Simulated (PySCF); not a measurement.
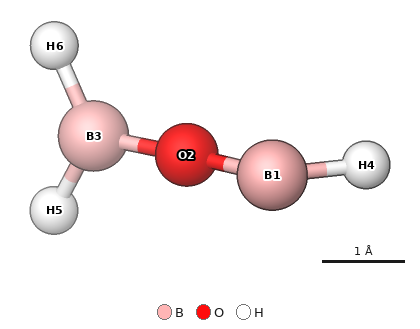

*The structure as given in the input (ball-and-stick view, seen at a tilt; atoms are numbered from 1 in the order of the input).*

Bond lengths as drawn: B–H 1.21 Å and B–O 1.31 to 1.35 Å.

## B2H3O: EPR calculation

System: B2H3O, multiplicity 2.
Method: UKS B3LYP, pcH-1 on B H O, non-relativistic, mean-field spin-orbit, GIAO (PySCF 2.14.0).

The input
```
{"job": {"kind": "epr", "basis": "pcH-1"}, "charge": 0, "multiplicity": 2}
B      1.215814    -0.162210    -0.316345
O      0.017602     0.065665     0.156010
B     -1.251417     0.209825     0.581139
H      2.206674     0.462420    -0.011724
H     -1.976537     0.951499    -0.036674
H     -1.597512    -0.410942     1.557276
```

The first line tells a small driver script what to run in PySCF; the rest is the geometry in Å.

Machine: 1 CPU thread, shared host.

Command:
```bash
OMP_NUM_THREADS=1 python <driver script> task.json out
```

What the program printed
```
UKS, coarse grid
  cycle   1  E = -126.66273399  |g| = 4.29e-01
  cycle   2  E = -126.45975756  |g| = 8.53e-01
  cycle   3  E = -126.72841960  |g| = 4.14e-02
  cycle   4  E = -126.72931018  |g| = 6.17e-03
  cycle   5  E = -126.72935096  |g| = 3.86e-03
  cycle   6  E = -126.72936150  |g| = 1.05e-03
  cycle   7  E = -126.72936297  |g| = 3.24e-04
UKS, final grid
  cycle   1  E = -126.72938959  |g| = 3.93e-04
  cycle   2  E = -126.72938948  |g| = 7.09e-04
  cycle   3  E = -126.72938966  |g| = 4.80e-05
  cycle   4  E = -126.72938966  |g| = 1.87e-05
internal stability: stable
E = -126.72938966 Eh   <S^2> = 0.7527 (exact 0.7500)
g shifts (ppm)      1          2          3
  rmc           -94        -94        -94
  gc             21         13         -5
  oz_so       -1955       -103         78
  total       -2027       -184        -20
hyperfine (MHz)  atom isotope    a_iso     a_fc   dipolar eigenvalues
    0   11B     461.72     461.72    -39.10    -35.02     74.12
    1   17O     -24.70     -24.70    -11.57      2.60      8.98
    2   11B      10.07      10.07     -7.67     -5.60     13.27
    3    1H     151.34     151.34    -13.95     -4.18     18.13
    4    1H     -11.90     -11.90     -3.35     -1.20      4.55
    5    1H     -11.90     -11.90     -3.34     -1.21      4.55
```

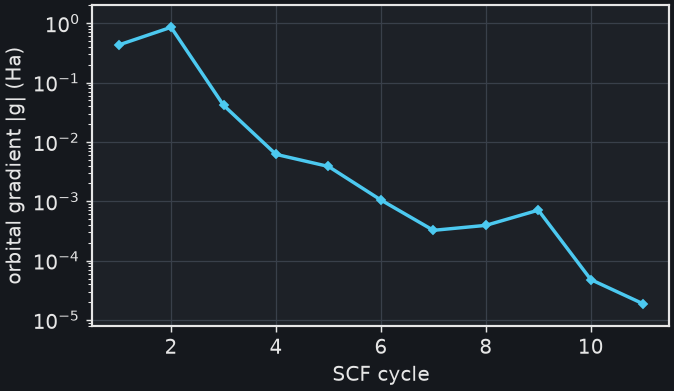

*Convergence of the self-consistent field: orbital gradient |g| against the SCF cycle.*

All cycles printed in the log are drawn one after another.

Summary

| quantity | value |
| --- | --- |
| outcome | converged |
| total energy | −126.729390 hartree |
| ⟨S²⟩ | 0.753 |
| isotropic g | 2.0016 |
| wall time | 10 s |
| peak memory | 0.43 GiB |

Hardware: one thread of Arm Neoverse V1. The machine was shared with other jobs.
